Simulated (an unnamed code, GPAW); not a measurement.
# Geometry or basis: what sets the conductance of hydroquinonedithiol between two Pd chains, part 2 of 4

Aim: the conductance of hydroquinonedithiol between two Pd chains after relaxation, and whether geometry, basis or functional moves it most.

GPAW 26.7.0 and the unnamed code; unnamed-code plane waves; relaxation of the junction with the lead ends held; PAW set soft_1 (the session's first sound run).

So far. Step 2 (Relaxing the atoms): The relaxation lowered the energy of the cell by 1.28 eV.

**3. Plane-wave reference (PBE)**

A plane-wave run comes first: its basis does not favour the atoms, so it serves as the reference for the orbital bases.

This step: unnamed-code plane waves; Landauer transmission by layers, zero bias; PAW set soft_1 (unnamed code).

The input, input.yaml:

```yaml
crystal:
  lattice:
    - [12.5456868881, 0.0, 0.0]
    - [0.0, 9.0, 0.0]
    - [0.0, 0.0, 46.6102152016]
  atoms:
    - { symbol: Pd, position: [0.5, 0.5, 0.0268181555] }
    - { symbol: Pd, position: [0.5, 0.5, 0.0804544666] }
    - { symbol: Pd, position: [0.5, 0.5, 0.1340907776] }
    - { symbol: Pd, position: [0.5, 0.5, 0.1877270886] }
    - { symbol: Pd, position: [0.5, 0.5, 0.2413633997] }
    - { symbol: Pd, position: [0.5, 0.5, 0.2949997107] }
    - { symbol: Pd, position: [0.4431177496, 0.5188545795, 0.3464778173] }
    - { symbol: Pd, position: [0.5231172548, 0.5036741017, 0.397856381] }
    - { symbol: S, position: [0.4184254213, 0.5111520474, 0.4361585554] }
    - { symbol: H, position: [0.6393738745, 0.5091438896, 0.4616548803] }
    - { symbol: C, position: [0.469647389, 0.5106423676, 0.4704121565] }
    - { symbol: C, position: [0.5781267897, 0.509578989, 0.4782282946] }
    - { symbol: H, position: [0.2792418816, 0.5124965799, 0.4663812437] }
    - { symbol: O, position: [0.2860158302, 0.5124615972, 0.4874943372] }
    - { symbol: C, position: [0.3909114475, 0.5112411403, 0.4935212756] }
    - { symbol: C, position: [0.609128393, 0.5091335817, 0.5067499507] }
    - { symbol: O, position: [0.7140302162, 0.5083660992, 0.5127730084] }
    - { symbol: H, position: [0.7207953327, 0.5077363527, 0.5338854805] }
    - { symbol: C, position: [0.4219173932, 0.5104407227, 0.522041557] }
    - { symbol: C, position: [0.5304042706, 0.5092790774, 0.529856858] }
    - { symbol: H, position: [0.3606982287, 0.5107380176, 0.5386217736] }
    - { symbol: S, position: [0.581645562, 0.507726015, 0.564104201] }
    - { symbol: Pd, position: [0.4768441258, 0.5012017334, 0.6023804569] }
    - { symbol: Pd, position: [0.5567959124, 0.5239568092, 0.6536294255] }
    - { symbol: Pd, position: [0.5, 0.5, 0.7050002893] }
    - { symbol: Pd, position: [0.5, 0.5, 0.7586366003] }
    - { symbol: Pd, position: [0.5, 0.5, 0.8122729114] }
    - { symbol: Pd, position: [0.5, 0.5, 0.8659092224] }
    - { symbol: Pd, position: [0.5, 0.5, 0.9195455334] }
    - { symbol: Pd, position: [0.5, 0.5, 0.9731818445] }
kpoints:
  mp_grid: { grid: [1, 1, 2] }
hamiltonian:
  xc: pbe
  pseudopotentials: { kind: paw, paw: { folder: soft_1 } }
scf:
  occupations: { method: fermi_dirac, width: 0.1 }
output:
  transmission:
    leads: [[0, 1]]
    e_range: [-2, 2]
    de: 0.025
    kmesh: [1, 1]
    reduced_basis: true
  write_potential: true
  write_density: true
  volumetric_format: npy
```

The run is started by

```
> dft run input.yaml --threads 4 --pin off --max-ram 8192MiB --backend cpu --events-out ev --progress --plain --runs-dir out
```

Numbers of over 12 decimals in the logs are rounded to 6 here.

Log:

```text
[...]
Crystal: 30 atoms, lattice volume = 5262.814 Å³
Basis set: ecut = 420 eV, 102749 PW (Γ)
Bands: 204, of which v1, the nominal top of the filled ones, is band 170 counted from 1 (169 counted from 0)
Symmetry: 1 space group operations
[...]
k-points: 2
[...]
SCF iter   1: F=—  HF=-116066.669416 eV  |F-HF|=—  |Δ(HF+E_count)|=         —  Δρ=5.03e-2  dr2=3.99e2  ethr=3.10e-3  ⟨swp⟩=12.5  Hψ=2287  notcnv=0
[...]
SCF iter  18: F=-116034.508905 eV  HF=-116034.508905 eV  |F-HF|=9.85e-9  |Δ(HF+E_count)|=   6.98e-8  Δρ=5.13e-7  dr2=2.75e-8  ethr=2.94e-11  ⟨swp⟩=27.5  Hψ=1601  notcnv=0
[...]
SCF 1 converged in 18 iterations: F = -116034.508905 eV  dr2 = 2.75e-8
[...]
transmission: 8 of 74 steps passed
transmission: 15 of 74 steps passed
[...]
transmission: 74 of 74 steps passed
WARN: The output density's exchange-correlation potential varies sharply where the density is thin. Do not read a vacuum level from v_tot or v_xc, or from such a field of the output density. On a cell that repeats whose density bears no net charge and no dipole along the vacuum's axis use v_es (v_loc + v_h of the components); under efield.dipole_correction with no amplitude use v_es + v_field, which holds any externa [...]
SCF converged after 18 iterations
Free energy (F): -116034.508905 eV
[...]
Internal energy: -116032.867129 eV  (E = F + TS)
E sigma→0 (E₀):  -116033.688017 eV
Entropy (-TS):   -1.641776 eV (-54.726 meV/atom)
Fermi energy:    -3.841315 eV
[...]
--- Band table (eV) ---
  k-point 0: bands = [... 166 lower, -3.9711, -3.9485, -3.8873, -3.8377, -3.8328, -3.8007, -3.7450, -3.7326, ... 30 higher]
  k-point 1: bands = [... 166 lower, -3.9696, -3.9474, -3.8858, -3.8498, -3.8335, -3.8003, -3.7379, -3.7316, ... 30 higher]
--- Transmission ---
  basis      : 983 plane waves across, 74 finite elements along
  points     : 1, standing for a mesh of 1 x 1
  filling    : by the input's occupations and mesh, since the crystals that have channels conduct as metals do. If one of these is a semiconductor, that mesh has misplaced its level
  energies   : 161 from -2.000000 to 2.000000 eV about the Fermi level, 0.025000 eV apart; the leads are filled to 0.000000 eV, and channels, transmission and decay are at 0.000000 eV
  crystal 0  : Pd1, at the sites [0, 1], period 2.5000 Å, over 30.00 Å; its Hamiltonian steps by up to 1.3 meV
    offset         : up to 0.0000 Å between an atom of the period and one for which it stands
    filled         : 10.9 meV under the level at which it is neutral
    channels       : 4.000000e0 a spin
    conductance    : 2.7370e14 S/m² at 300 K; may be off by some 0.0 % by where its bands' edges are placed, 0.1 % from the distance to neutral
  junction   : crystal 0 to crystal 0, 0.70 to 44.81 Å
    transmission   : 4.401151e-2 a spin
    conductance    : 2.9339e12 S/m² at 300 K (2.9339e12 on every other energy)
    error estimate : 0.0 % from the energy spacing and 0.1 % from band edges of the leads and from resonances (wavevectors taken as independent; lower de), 0.3 % from the steps of its leads' Hamiltonians or their offsets (lay more layers), 1.4 % from the distance to neutral
    resistance     : 3.3719e-1 Ω µm² beyond half of each lead's own
```

Run time: 1.6 h. Hardware: 4 threads of Arm Neoverse V2, shared host; peak memory 6.5 GiB; 5.4 h of CPU time.

Numbers from this step:

- free energy: -116034.5089 eV
- lead level: 0 eV from the Fermi level
- transmission at the Fermi level (one spin): 0.04401
- open channels of the lead at the Fermi level (one spin): 4
- step of the potential along the lead: 1.3 meV
- offset of the lead: 0 Å
- filling of the lead less its bulk value, in size: 10.9 meV
- conductance: 0.04276 G₀

One spin. The transmission, zone mean by energy, zero at the Fermi level:

```tsv
energy (eV)	transmission, zone mean
-2.0000	0.100
-1.9250	0.899
-1.7500	0.137
-1.5000	0.0852
-1.2500	0.0385
-1.0000	0.0190
-0.9250	0.884
-0.8250	0.997
-0.7500	0.650
-0.5000	0.886
-0.2500	0.0639
0.0000	0.0440
0.2500	0.00158
0.5000	7.0e-4
0.7500	3.6e-4
1.0000	1.7e-4
1.2500	5.9e-5
1.5000	3.8e-6
1.7500	2.8e-5
2.0000	2.6e-4
```

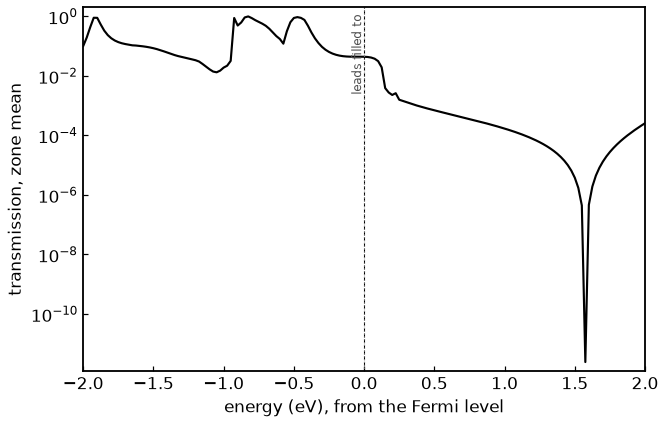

Transmission, zone mean, plotted against energy.

One spin. Open channels, zone mean against energy, zero at the Fermi level:

```tsv
energy (eV)	open channels, zone mean
-2.000	3
-1.800	3
-1.600	3
-1.400	3
-1.200	3
-1.000	5
-0.800	5
-0.600	5
-0.400	4
-0.200	4
0.000	4
0.200	1
0.400	1
0.600	1
0.800	1
1.000	1
1.200	1
1.400	1
1.600	1
1.800	1
2.000	1
```

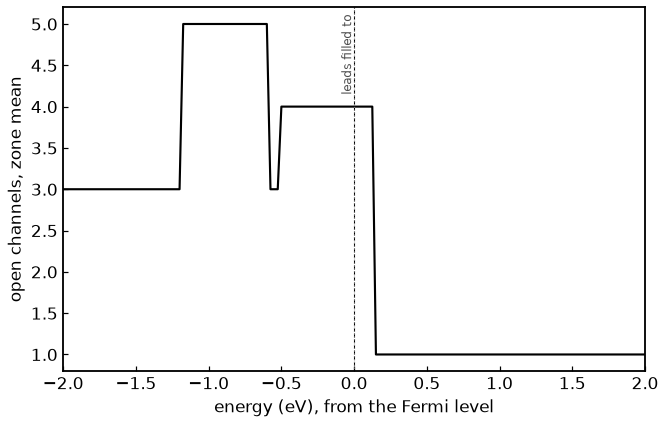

Open channels, zone mean, plotted against energy.

Crystal 0, spin -, k parallel (0, 0); distinct values, listed up to 1.5 1/Å. Im kz of the slowest decaying states against energy, zero at the Fermi level:

```tsv
energy (eV)	decay 1 (Å⁻¹)	decay 2 (Å⁻¹)	decay 3 (Å⁻¹)	decay 4 (Å⁻¹)
-2.0000	0.728	0.818	0.819	1.31
-1.7500	0.666	0.702	0.703	1.29
-1.5000	0.541	0.542	0.596	1.27
-1.2500	0.241	0.242	0.515	1.24
-1.0000	0.419	1.21	1.26	1.26
-0.7500	0.291	1.19	1.23	1.24
-0.5000	0.266	0.266	1.16	1.21
-0.2500	0.519	0.519	1.13	1.18
0.0000	0.656	1.11	1.15	1.16
0.2500	0.118	0.118	0.143	0.751
0.5000	0.205	0.205	0.266	0.825
0.7500	0.255	0.255	0.348	0.884
1.0000	0.288	0.289	0.411	0.933
1.2500	0.310	0.311	0.464	0.965
1.5000	0.323	0.324	0.509	0.935
1.7500	0.327	0.330	0.548	0.906
2.0000	0.324	0.327	0.582	0.877
```

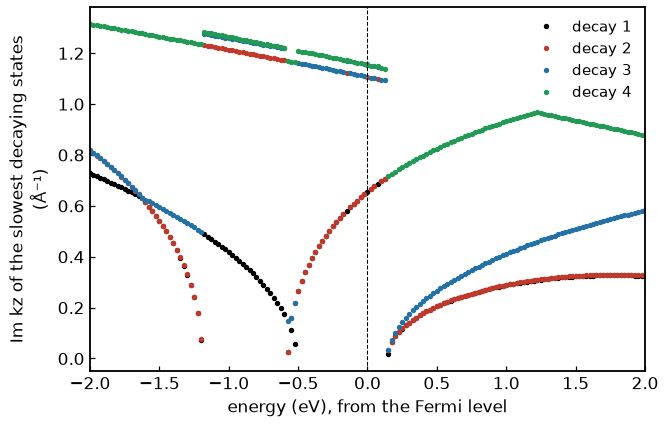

Im kz of the slowest decaying states, plotted against energy.

Crystal 0, spin -, k parallel (0, 0). The Re kz of states that move upwards by energy, zero at the Fermi level:

```tsv
energy (eV)	channel 1 (Å⁻¹)	channel 2 (Å⁻¹)	channel 3 (Å⁻¹)	channel 4 (Å⁻¹)	channel 5 (Å⁻¹)
-2.000	-0.781	-0.781	0.603	-	-
-1.500	-0.616	-0.616	0.689	-	-
-1.000	-0.470	-0.470	0.486	0.487	0.783
-0.500	-0.325	-0.325	0.0752	0.899	-
0.000	-0.141	-0.140	0.425	1.08	-
0.500	0.584	-	-	-	-
1.000	0.695	-	-	-	-
1.500	0.781	-	-	-	-
2.000	0.853	-	-	-	-
```

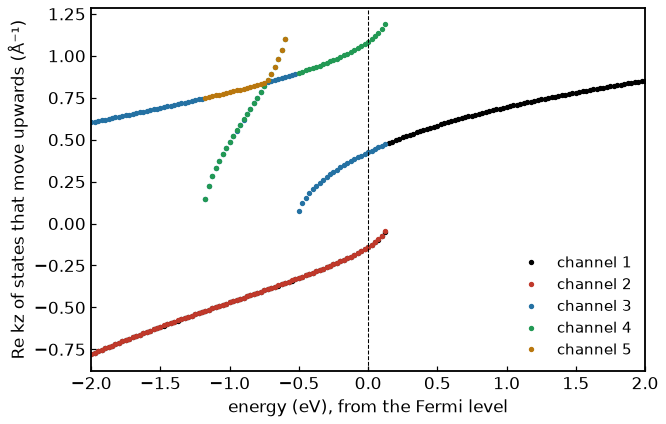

Re kz of states that move upwards against energy.

The electrostatic potential energy of an electron (with the applied field's), less the Fermi level, planar mean oscillates, so the rows of the table below give means over windows of 2.48 Å about each position, cut where the curve ends. Its first 14 maxima inside the range that stand out by 2 % of the span (Å: eV): 2.5: 5.11, 5.0: 5.11, 7.4: 5.10, 10.1: 5.08, 12.5: 5.08, 15.0: 4.98, 17.3: 4.83, 19.5: 4.55, 21.1: 4.35, 23.3: 3.52, 25.5: 4.35, 27.1: 4.55, 29.3: 4.82, 31.6: 4.98. Its first 14 minima: 1.3: 3.92, 3.8: 3.91, 6.3: 3.91, 8.7: 3.90, 11.2: 3.88, 13.7: 3.86, 16.2: 3.76, 18.5: 3.69, 20.4: 3.97, 22.4: 3.23, 24.3: 3.23, 26.2: 3.96, 28.1: 3.69, 30.4: 3.76.

The electrostatic potential energy of an electron (with the applied field's), less the Fermi level, planar mean by z; means over each step:

```tsv
z (Å)	electrostatic potential energy of an electron (with the applied field's), less the Fermi level, planar mean (eV)
1.24	4.55
3.72	4.55
6.20	4.55
8.68	4.54
11.16	4.52
13.64	4.49
16.12	4.39
18.60	4.23
21.08	3.90
23.56	3.35
26.04	4.12
28.52	4.28
31.00	4.40
33.48	4.51
35.96	4.52
38.44	4.54
40.92	4.55
43.40	4.55
45.88	4.39
```

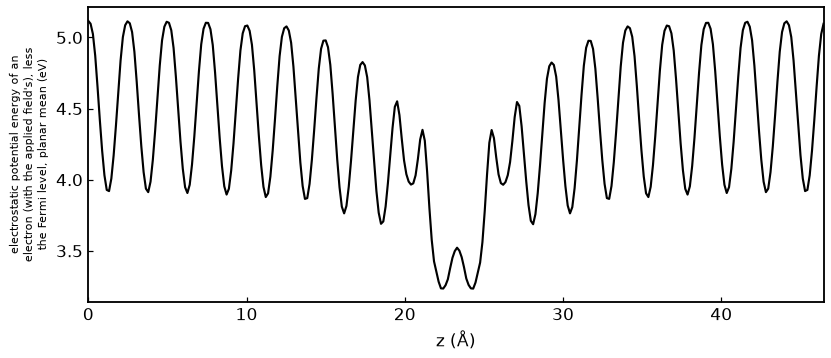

Electrostatic potential energy of an electron (with the applied field's), less the Fermi level, planar mean, plotted against z.

The valence density, planar mean oscillates, so the rows of the table below give means over windows of 2.48 Å about each position, cut where the curve ends. Its first 14 maxima inside the range that stand out by 2 % of the span (Å: e/Å³): 1.3: 0.154, 3.8: 0.155, 6.3: 0.155, 8.7: 0.155, 11.2: 0.155, 13.7: 0.154, 16.2: 0.155, 18.5: 0.155, 20.1: 0.0348, 22.7: 0.120, 23.9: 0.120, 26.5: 0.0348, 28.1: 0.156, 30.4: 0.155. Its first 14 minima: 2.5: 0.0107, 5.0: 0.0107, 7.4: 0.0109, 10.1: 0.0107, 12.5: 0.0107, 15.0: 0.0122, 17.3: 0.0110, 19.5: 0.0268, 21.0: 0.0313, 23.3: 0.0852, 25.6: 0.0313, 27.1: 0.0268, 29.3: 0.0111, 31.6: 0.0122.

Valence density, planar mean against z; means over each step:

```tsv
z (Å)	valence density, planar mean (e/Å³)
1.24	0.0642
3.72	0.0642
6.20	0.0642
8.68	0.0642
11.16	0.0642
13.64	0.0644
16.12	0.0647
18.60	0.0684
21.08	0.0467
23.56	0.0999
26.04	0.0364
28.52	0.0662
31.00	0.0659
33.48	0.0640
35.96	0.0639
38.44	0.0640
40.92	0.0640
43.40	0.0640
45.88	0.0816
```

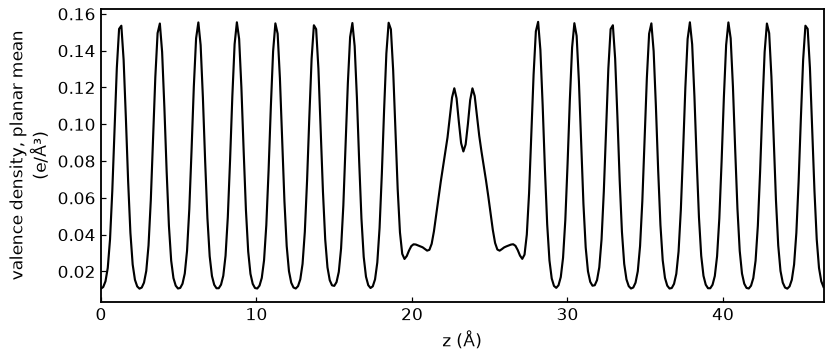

Valence density, planar mean against z.

T at the Fermi level is 0.0440 of 4 open channels a spin.

(Part 2 of 4 ends here.)

[Logs are printed without paths, hosts, clocks, repeated set-up lines and the standing remarks that a program may print on its own settings, such as how far it seeks lower states.]

[Hosts, paths, dates, database ids (printed as entryN), source tags and the programs' standing remarks are cut or masked in the printed files.]
